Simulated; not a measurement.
## alpha-Ga2S3 ferroelectric layer bilayer, AB: dipole of the cell against applied field, fitted and tested on a withheld row

System: alpha-Ga2S3 ferroelectric layer bilayer, AB, 6 S and 4 Ga in the cell. Cell as run: a = 3.604, b = 3.604, c = 32.954 Å, angles 90.0, 90.0, 120.0°, 10 atoms. From the study “Alpha-Ga2S3 ferroelectric layer bilayer (AB) in a perpendicular field”.

Method: plane-wave DFT, PBE-D3(BJ), built-in PAW; response to a field along the normal, atoms held. The program's warnings: xc potential rough in thin density. Semilocal functionals give gaps that are too small, and excitons are not included. Spin-orbit coupling is left out.

Computed values, one withheld:

```
applied field (V/Å)  dipole of the cell (e·Å)
               -0.1                   -0.2716
                  0                         ?
                0.1                   -0.0837
                0.2                    0.0142
                0.3                    0.1153
```

Q: Choose a law, fit it, and give the withheld dipole of the cell (applied field = 0 V/Å).

**Law.** In a weak field the induced dipole is proportional to the field, so the points should lie on a straight line whose intercept is the permanent dipole. In symbols, p = c0 + c1 F, with dipole of the cell in e·Å.

**Fit.** Least squares on 4 rows: the means are 0.125 for F and -0.05645 for the value; the sums about the means are Sxx = 0.0875 and Sxy = 0.084445. So c1 = Sxy/Sxx = 0.965086 and c0 = -0.05645 − c1 × 0.125 = -0.177086.

```
applied field (V/Å)  computed       fit  computed − fit
               -0.1   -0.2716  -0.27359         0.00199
                0.1   -0.0837  -0.08058        -0.00312
                0.2    0.0142   0.01593        -0.00173
                0.3    0.1153   0.11244         0.00286
```

The slope, 0.965 e Å²/V, is the response of the cell; times 14.40 eV Å it is a polarisability volume α of 13.9 Å³. Over the cell's area of 11.25 Å², 4πα/A = 15.5 Å, which in a slab model is d (1 − 1/ε).

**Prediction.** At applied field = 0 V/Å the law predicts -0.17709 e·Å. The computed value is -0.1781 e·Å, 0.00101 below the prediction (0.6 % of it). The row lies between fitted rows, so this is an interpolation. The miss is smaller than the rms residual of the fit, 0.00250.

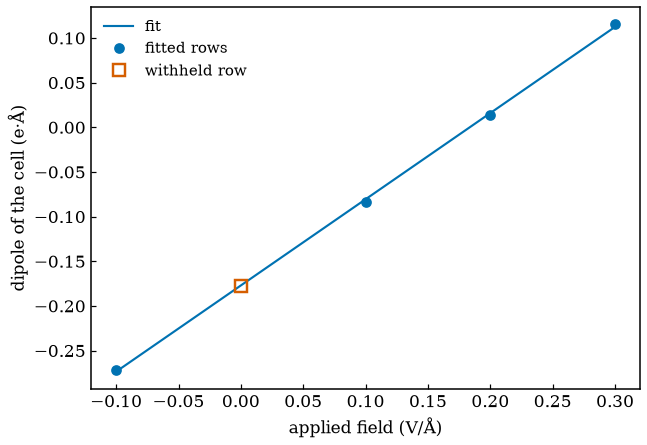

The rows, the fitted law and the withheld row.

Measured cost of this study's runs, whether or not they are used above (PBE-D3(BJ), Ga2S3, 10 atoms, k-mesh 18×18×1, cutoff 420 eV), all on 4 threads of Intel Xeon at 2.50GHz (Skylake/Cascade Lake), shared host:

| run | runs | wall time |
| --- | --- | --- |
| SCF, bands and DOS | 1 | 69 s |
| SCF and bands | 4 | 78 to 87 s each |

[Logs are printed without paths, hosts, clocks, repeated set-up lines and the standing remarks that a program may print on its own settings, such as how far it seeks lower states.]

[Hosts, paths, dates, database ids (printed as entryN), source tags and the programs' standing remarks are cut or masked in the printed files.]

[Maps of the electrostatic potential energy from the program leave out the sawtooth potential of an applied field or a dipole correction, so their vacuum need not be flat; planar profiles and work functions include it.]
